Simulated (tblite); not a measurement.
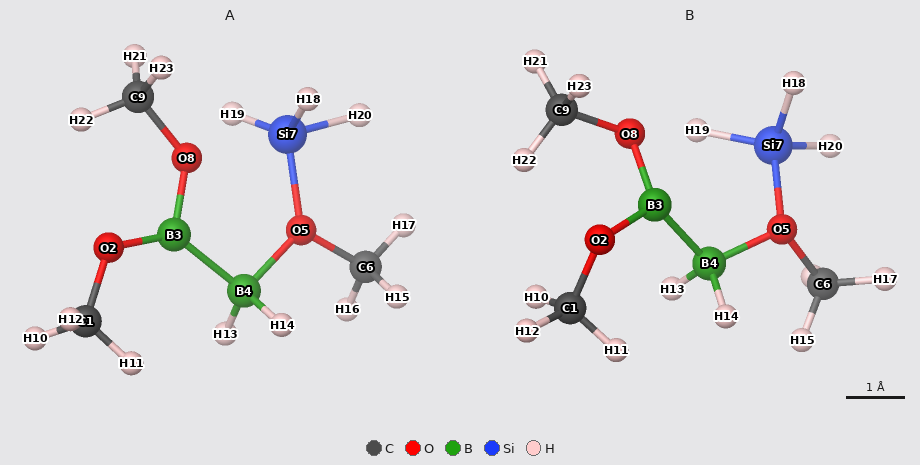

Two geometries of C$_{3}$H$_{14}$B$_{2}$O$_{3}$Si, drawn at one scale. One is the start of a relaxation, the other its converged end. Style: ball-and-stick. Shown at a tilt.

Method: GFN2-xTB geometry optimisation, gas phase in tblite. 

Which geometry has the lower energy?

Structure A is the relaxed one. The energy falls by 2.414 eV in 144 geometry steps. The largest move after the best rigid fit is that of H17, 1.37 Å. By element the largest moves are H 1.37 Å, O 0.83 Å, B 0.74 Å, C 0.72 Å, Si 0.66 Å. Some distances before and after: Si7–O8 2.919 → 2.067 Å, B3–Si7 3.163 → 2.950 Å, B4–O5 1.455 → 1.598 Å, O2–B3 1.468 → 1.361 Å. Among the angles between lasting bonds that change: H18–Si7–H19 107.8° → 132.9°, O2–B3–B4 117.5° → 134.5°, B3–O8–C9 107.6° → 124.5°. Among other motions, torsion angles change about C1–O2 by about 50°, O8–C9 by about 25°. The run took 4 s on 1 thread of Intel(R) Xeon(R) Processor @ 2.50GHz, with other jobs on the host.
